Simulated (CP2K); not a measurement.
# C2H5BrSi (SMILES C=C[SiH2]Br): PM6

What is the energy difference between two shapes of C2H5BrSi at PM6? 

Program for the calculation: CP2K 2026.2.

1 further run of the same task is left out (set aside as unsound or not needed).

## 1. The system as given

The species is C2H5BrSi (9 atoms), meant as a singlet with charge 0. As SMILES, `C=C[SiH2]Br`. The shape is that of a PBE0-D4/def2-TZVP optimisation. This is one conformer, not always the lowest.

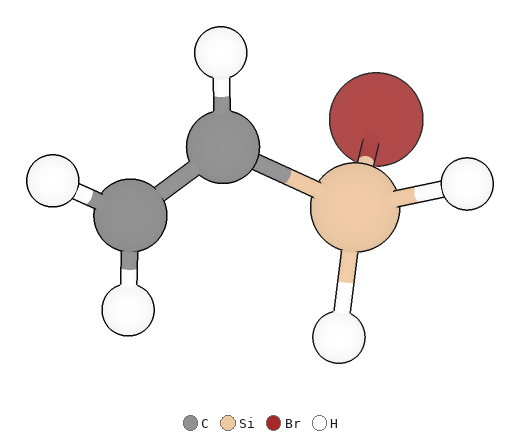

Viewed from a chosen angle; carbon grey, silicon light orange, bromine red, hydrogen white.

## 2. Energy and forces at PM6

Input file qs.inp:

```
&FORCE_EVAL
    METHOD Quickstep
    &DFT
        &QS
            METHOD PM6
            EPS_DEFAULT 1.0E-10
            &SE
                &COULOMB
                    CUTOFF [angstrom] 50
                    RC_RANGE [angstrom] 0
                &END COULOMB
                &EXCHANGE
                    CUTOFF [angstrom] 50
                    RC_RANGE [angstrom] 0
                &END EXCHANGE
            &END SE
        &END QS
        &POISSON
            PERIODIC NONE
            POISSON_SOLVER ANALYTIC
        &END POISSON
        ! SCF settings
        &SCF
            SCF_GUESS ATOMIC
            EPS_SCF 1.0E-07
            MAX_SCF 50
            &OT
                MINIMIZER DIIS
                PRECONDITIONER FULL_ALL
            &END OT
            &OUTER_SCF
                EPS_SCF 1.0E-07
                MAX_SCF 5
            &END OUTER_SCF
        &END SCF
        &PRINT
            &MOMENTS
                PERIODIC F
                REFERENCE COM
                MAX_MOMENT 1
            &END MOMENTS
            &MO_CUBES
                NLUMO 3
                NHOMO -1
                WRITE_CUBE F
            &END MO_CUBES
            &HIRSHFELD OFF
            &END HIRSHFELD
        &END PRINT
    &END DFT
    &SUBSYS
        ! box in angstrom
        &CELL
            ABC 14.7 17.2 14.5
            PERIODIC NONE
        &END CELL
        &COORD
            C     -0.405800     1.503800    -0.203200
            C      0.453600     0.497400    -0.339700
            Si     0.141700    -1.157500     0.421400
            Br    -0.025700    -2.710900    -1.167900
            H     -1.333400     1.391900     0.351400
            H     -0.224600     2.482300    -0.638800
            H      1.365200     0.657100    -0.912000
            H      1.255000    -1.586100     1.301400
            H     -1.137400    -1.124500     1.170100
        &END COORD
        &TOPOLOGY
            &CENTER_COORDINATES
            &END CENTER_COORDINATES
        &END TOPOLOGY
    &END SUBSYS
    &PRINT
        &FORCES ON
        &END FORCES
    &END PRINT
&END FORCE_EVAL
&GLOBAL
    PROJECT_NAME qs
    RUN_TYPE ENERGY_FORCE
    PRINT_LEVEL MEDIUM
&END GLOBAL
```

Run with:

```bash
$ OMP_NUM_THREADS=1 cp2k.psmp qs.inp > qs.out
```

Standard output, cut to the lines that bear on the results:

```text
CP2K| version string:                                       CP2K version 2026.2
[...]
 GLOBAL| Method name                                                        CP2K
[...]
 GLOBAL| Run type                                                   ENERGY_FORCE
[...]
                             - Atoms:                                          9
[...]
                             - Spherical basis functions:                     31
[...]
 Number of electrons:                                                         24
[...]
     1 OT DIIS     0.15E+00    0.0     0.27864215       -18.8060049038 -1.88E+01
[...]
    10 OT DIIS     0.15E+00    0.0     0.00000006       -22.5815237297 -6.57E-13
  *** SCF run converged in    10 steps ***
  Core-core repulsion energy [eV]:                           1177.84255636648095
  Core Hamiltonian energy [eV]:                              -952.79205952366738
  Two-electron integral energy [eV]:                        -1679.05001423525096
  Electronic energy [eV]:                                   -1792.31706664129297
  Total energy [eV]:                                         -614.47451027481202
  Atomic reference energy [eV]:                               614.00467971463797
  Heat of formation [kcal/mol]:                               -10.83455096419995
[...]
 SE_DIPOLE| Moment [Debye]          0.06907586      -2.03445539      -1.05402393
 SE_DIPOLE| Derivative [a.u.]       0.00000000       0.00000000       0.00000000
 *** WARNING in qs_scf_post_se.F:140 :: Printing of MO cube files not ***
 *** implemented for Semi-Empirical method.                           ***
 ENERGY| Total FORCE_EVAL ( QS ) energy [hartree]            -22.581523729700738
 FORCES| Atomic forces [hartree/bohr]
 FORCES|   Atom     x               y               z               |f|
 FORCES|      1 -1.92467524E-03 -2.17596978E-04  1.30472041E-03   2.33538403E-03
 FORCES|      2  6.16746141E-04 -4.39794097E-03  2.70350234E-03   5.19915238E-03
 FORCES|      3 -5.82126340E-04 -2.71304591E-03 -6.55408894E-04   2.85114889E-03
 FORCES|      4 -3.17003942E-04  6.21609166E-04  5.06535140E-05   6.99610773E-04
 FORCES|      5 -2.16495700E-03  5.89223601E-03 -1.03706360E-03   6.36246689E-03
 FORCES|      6 -3.18353989E-03  4.18114891E-04  1.47888065E-03   3.53508618E-03
 FORCES|      7  6.33519293E-03 -1.69765047E-03 -2.82133296E-03   7.13979035E-03
 FORCES|      8 -1.57021025E-03  2.71792602E-03 -8.12101027E-04   3.24225079E-03
 FORCES|      9  2.79057360E-03 -6.23651763E-04 -2.11850427E-04   2.86725010E-03
 FORCES| Sum     4.21537805E-16  5.55111512E-16  2.63677968E-16
 FORCES| Total atomic force                                       7.45230825E-16
[...]
```

It took 0.77 s on 1 thread of Arm Neoverse V1, shared host.

## 3. The distorted shape

Input file qs.inp:

```
&FORCE_EVAL
  METHOD Quickstep
  &DFT
    CHARGE 0
    MULTIPLICITY 1
    # Quickstep
    &QS
      METHOD PM6
      EPS_DEFAULT 1.0E-10
      &SE
        &COULOMB
          CUTOFF [angstrom] 50
          RC_RANGE [angstrom] 0
        &END COULOMB
        &EXCHANGE
          CUTOFF [angstrom] 50
          RC_RANGE [angstrom] 0
        &END EXCHANGE
      &END SE
    &END QS
    # no periodic images
    &POISSON
      PERIODIC NONE
      POISSON_SOLVER ANALYTIC
    &END POISSON
    &SCF
      SCF_GUESS ATOMIC
      EPS_SCF 1.0E-07
      MAX_SCF 50
      &OT ON
        MINIMIZER DIIS
        PRECONDITIONER FULL_ALL
      &END OT
      &OUTER_SCF
        EPS_SCF 1.0E-07
        MAX_SCF 5
      &END OUTER_SCF
    &END SCF
    &PRINT
      &MOMENTS
        PERIODIC F
        REFERENCE COM
        MAX_MOMENT 1
      &END MOMENTS
      &MO_CUBES
        NLUMO 3
        NHOMO -1
        WRITE_CUBE F
      &END MO_CUBES
      &HIRSHFELD OFF
      &END HIRSHFELD
    &END PRINT
  &END DFT
  # structure
  &SUBSYS
    &CELL
      ABC [angstrom] 14.6 17.2 14.5
      PERIODIC NONE
    &END CELL
    &COORD
      C     -0.375738     1.541457    -0.263996
      C      0.312647     0.543247    -0.376695
      Si     0.098624    -1.100743     0.407084
      Br    -0.052189    -2.741314    -1.194148
      H     -1.261043     1.368149     0.250174
      H     -0.301821     2.497263    -0.753747
      H      1.383058     0.630801    -0.854830
      H      1.295751    -1.585453     1.305547
      H     -1.140253    -1.160495     1.078335
    &END COORD
    &TOPOLOGY
      &CENTER_COORDINATES
      &END CENTER_COORDINATES
    &END TOPOLOGY
  &END SUBSYS
  &PRINT
    &FORCES ON
    &END FORCES
  &END PRINT
&END FORCE_EVAL

&GLOBAL
  PROJECT qs
  RUN_TYPE ENERGY_FORCE
  PRINT_LEVEL MEDIUM
&END GLOBAL
```

Run with:

```bash
$ OMP_NUM_THREADS=1 cp2k.psmp -i qs.inp > qs.out 2>&1
```

Standard output, cut to the lines that bear on the results:

```text
CP2K| version string:                                       CP2K version 2026.2
[...]
 GLOBAL| Method name                                                        CP2K
[...]
 GLOBAL| Run type                                                   ENERGY_FORCE
[...]
                             - Atoms:                                          9
[...]
                             - Spherical basis functions:                     31
[...]
 Number of electrons:                                                         24
[...]
     1 OT DIIS     0.15E+00    0.0     0.28458997       -18.7114182220 -1.87E+01
[...]
    10 OT DIIS     0.15E+00    0.0     0.00000008       -22.5437392506 -1.06E-12
  *** SCF run converged in    10 steps ***
  Core-core repulsion energy [eV]:                           1186.51975691908569
  Core Hamiltonian energy [eV]:                              -955.27617586198005
  Two-electron integral energy [eV]:                        -1689.37984673419533
  Electronic energy [eV]:                                   -1799.96609922907760
  Total energy [eV]:                                         -613.44634230999202
  Atomic reference energy [eV]:                               614.00467971463797
  Heat of formation [kcal/mol]:                                12.87556744630465
[...]
 ENERGY| Total FORCE_EVAL ( QS ) energy [hartree]            -22.543739250593273
 FORCES| Atomic forces [hartree/bohr]
 FORCES|   Atom     x               y               z               |f|
 FORCES|      1 -1.10951818E-01  1.44788059E-01  8.19089752E-04   1.82413154E-01
 FORCES|      2  1.75984217E-01 -1.56142875E-01 -2.58128474E-02   2.36679836E-01
 FORCES|      3  3.07246838E-02 -3.04821143E-02 -3.77630252E-03   4.34445157E-02
 FORCES|      4  1.73892252E-03  7.90396869E-03  5.54162776E-03   9.80847647E-03
 FORCES|      5 -4.28873313E-02  1.78700951E-02  1.97067487E-02   5.04680040E-02
 FORCES|      6  4.97036533E-03  8.97005360E-03  2.28313355E-03   1.05061454E-02
 FORCES|      7 -2.26009375E-02 -6.03295659E-03  2.71926760E-03   2.35498059E-02
 FORCES|      8 -2.06429019E-02  1.32778219E-02 -1.52548436E-02   2.88987925E-02
 FORCES|      9 -1.63352000E-02 -1.52053042E-04  1.37741262E-02   2.13679299E-02
 FORCES| Sum     2.84494650E-16  2.08166817E-16 -1.66533454E-16
 FORCES| Total atomic force                                       3.89876930E-16
[...]
```

Wall time 0.77 s (1 thread of Arm Neoverse V1, shared host).

## 4. Outcome

Level: PM6.

| quantity | value |
| --- | --- |
| first shape: total energy | -22.58152 Eh |
| first shape: dipole moment | 2.29 D |
| first shape: heat of formation | -10.8 kcal/mol |
| first shape: largest force on an atom | 0.367 eV/Å |
| distorted shape: total energy | -22.54374 Eh |
| distorted shape: dipole moment | 2.82 D |
| distorted shape: heat of formation at this unrelaxed shape | 12.9 kcal/mol |
| distorted shape: largest force on an atom | 12.171 eV/Å |
| energy change with the atoms displaced | 1.028 eV |

What this shows: With the atoms displaced the energy rises by 1.03 eV (99 kJ/mol). The first shape isn't relaxed at this level, so the change isn't measured from a minimum. The largest force (first shape) is 0.37 eV/Å: the shape isn't a stationary point for this species at this level.
